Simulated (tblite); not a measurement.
# Frequency calculation, with input and output: CF₃

- system: CF₃, multiplicity 2, SMILES F[C](F)F
- method: GFN2-xTB harmonic vibrations, gas phase (tblite 0.8.0)

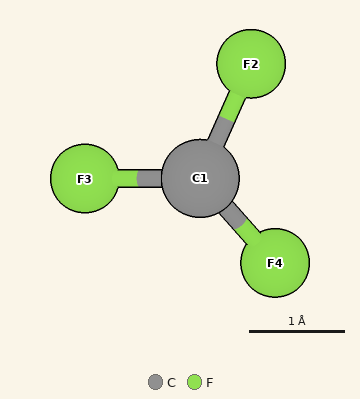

*The input geometry (ball-and-stick view, seen at a tilt; atoms are numbered from 1 in the order of the input).*

Bond lengths as drawn: C–F 1.32 Å.

**The input**
```
{"job": {"kind": "ir", "xc": "GFN2-xTB", "basis": "xTB"}, "charge": 0, "multiplicity": 2}
C      1.815268    -0.402809    -0.255255
F      1.414557    -1.513607    -0.845428
F      2.941170    -0.572316     0.412862
F      1.884147     0.611239    -1.097765
```

The first line tells a small driver script what to run in tblite; the rest is the geometry in Å.

Run as:
```bash
OMP_NUM_THREADS=1 python <driver script> task.json out
```

**Log**
```
mode    cm-1     km/mol
  1     435.8     12.71
  2     435.9     12.71
  3     532.1     28.13
  4    1014.1      8.56
  5    1206.5    342.43
  6    1206.7    342.43
ZPE 28.896  H(298)-E 40.968  G(298)-E -38.869 kJ/mol  S 267.77 J/(mol K)
```

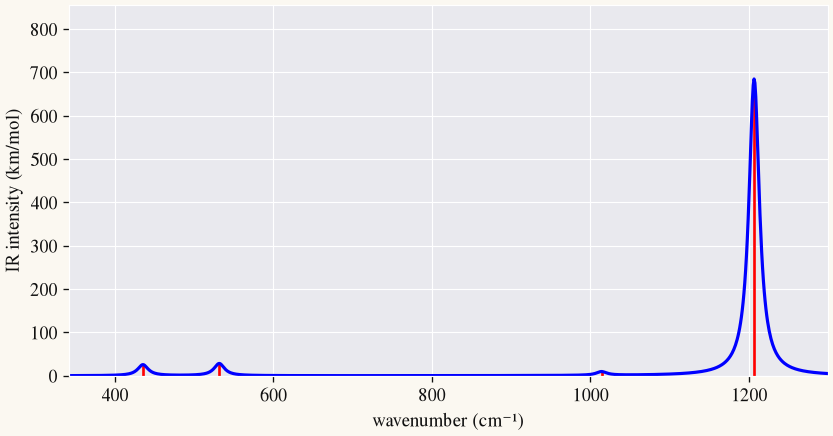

*Harmonic infrared spectrum, unscaled: sticks (degenerate modes added up, dark ones marked on the axis) with a Lorentzian envelope of 16 cm⁻¹ full width, scaled to the tallest stick.*

6 modes from 436 to 1207 cm⁻¹, none imaginary. The strongest line is at 1207 cm⁻¹ (685 km/mol). All modes, in cm⁻¹ (km/mol): 436 (12.7), 436 (12.7), 532 (28), 1014 (8.6), 1206 (342), 1207 (342).

**Key numbers**

- outcome: converged
- total energy: −442.1837 eV
- zero-point energy: 6.9060 kcal/mol
- hardware: 1 CPU thread, shared host
- peak memory: 0.82 GiB

Run time: the GFN2-xTB harmonic vibrations run behind this (4 atoms in its input) took 0.08 s of wall time on one thread of Arm Neoverse V1. The machine was shared with other jobs, which can slow a run.
